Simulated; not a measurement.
System: CBCl2F3 (SMILES FC(F)(F)B(Cl)Cl).

```xyz
7

F    -0.5590   -1.3308    0.9436
C     0.3464   -0.5081    0.3880
F     1.0298    0.0723    1.3871
F     1.2083   -1.2686   -0.2922
B    -0.3939    0.6055   -0.5218
Cl   -1.4838    1.6856    0.2639
Cl   -0.0864    0.6761   -2.2145
```

Geometry: PBE0-D4/def2-TZVP.

Computed with RKS PBE0-D4/def2-TZVPP.

> What will maps of the electron density and electron localisation function show?

C–F (1.34 Å): ρ at the midpoint is about 2.4 e/Å³; the ELF peaks at about 0.80 between the atoms (a polar covalent bond).
C–B (1.62 Å): ρ at the midpoint is about 1.5 e/Å³; the ELF peaks at about 1 between the atoms: localised, covalent bonding.
B–Cl (1.72 Å): ρ at the midpoint is about 1.4 e/Å³; the ELF peaks at about 0.90 between the atoms: a polar covalent bond.

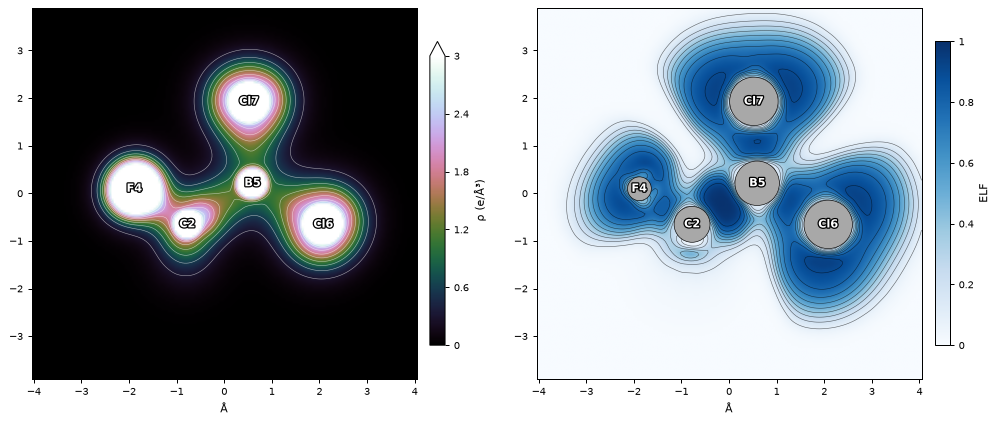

Computed electron density and electron localisation function on the plane of atoms Cl6, B5 and Cl7, in this order. Grey discs cover the atomic cores in the ELF map. 

A run of the PBE0-D4/def2-TZVPP single point behind this (7 atoms in its input) took 3.7 s (wall time) on 4 threads of Arm Neoverse V1. Launch command: `dft run in.yaml --threads 4 --pin off --events-out ev --progress --plain --max-ram 10444MiB`. The host was shared with other jobs. The program was a development build.
